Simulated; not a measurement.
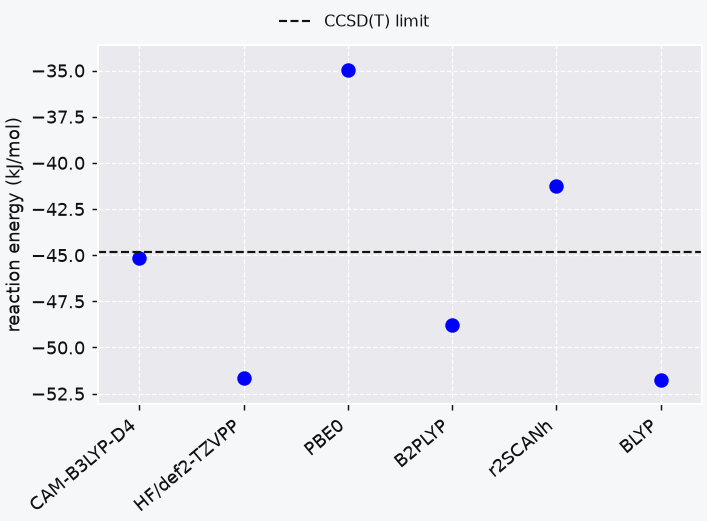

Electronic reaction energy of C₂H₆B₂ (CC1BB1) + CH₇AsSi ([SiH3]C[AsH2]) → C₂H₉AsSi (C[AsH]C[SiH3]) + CH₄B₂ (B1BC1) (SMILES in brackets) at several levels (functionals in def2-TZVPP unless a basis is named), isolated molecules at PBE0-D4 triple-zeta geometries, minima by their frequencies, no zero-point or thermal terms. The line is frozen-core CCSD(T) at the basis limit (MP2 extrapolated from triple and quadruple zeta, plus CCSD(T) less MP2 in a smaller set). B2PLYP holds a correlation term that converges slowly with the basis, so part of the distance to the limit is basis error. No dispersion term is added to PBE0, B2PLYP, r2SCANh and BLYP.

Q: What range do the values span, the line included?

A: From −51.7 kJ/mol (BLYP) to −35.0 kJ/mol (PBE0).

Q: Give the values.

A:
```
        level  kJ/mol  less CCSD(T) limit
 CAM-B3LYP-D4   −45.2                −0.4
HF/def2-TZVPP   −51.6                −6.8
         PBE0   −35.0                 9.9
       B2PLYP   −48.8                −4.0
      r2SCANh   −41.2                 3.6
         BLYP   −51.7                −6.9
CCSD(T) limit   −44.8                 0.0
```

Note: no scalar relativity up to krypton; outer-core shells are correlated without core-valence functions, which makes the correlated values less sure; one conformer of each flexible molecule.
